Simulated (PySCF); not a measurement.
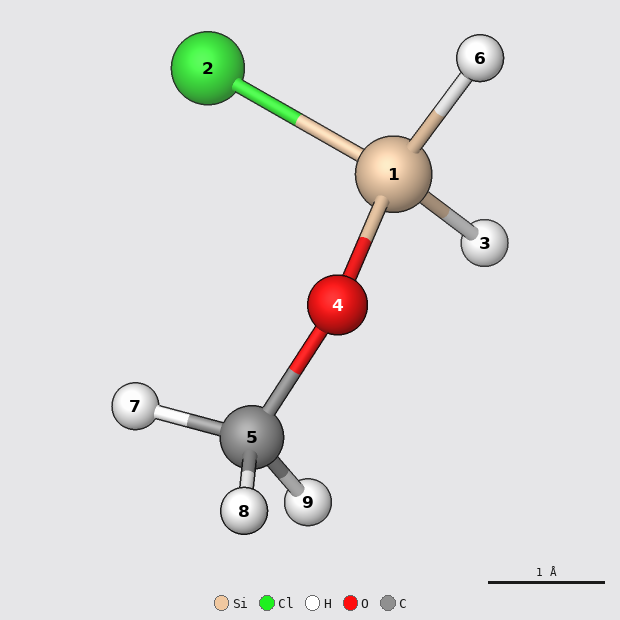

Orthographic view with a scale bar. The computed structure is the end point of a PBE0-D4/def2-TZVP optimisation. No frequency run is at hand to confirm it as a minimum.

Reconstruct the coordinates (Å) as seen: x to the right, y up, z towards the viewer, origin at the mean of the atomic positions.

```xyz
9
CH5ClOSi
Si   0.67   1.10  -0.27
Cl  -0.94   2.02  -1.16
H    1.46   0.50  -1.37
O    0.19  -0.04   0.79
C   -0.56  -1.19   0.44
H    1.43   2.10   0.50
H   -1.57  -0.92   0.12
H   -0.62  -1.82   1.32
H   -0.07  -1.75  -0.37
```

Time and hardware: the PBE0-D4/def2-TZVP run behind this (9 atoms in its input) took 2.5 min (wall time) on 4 threads of AMD EPYC 9R45. The host was shared with other jobs.
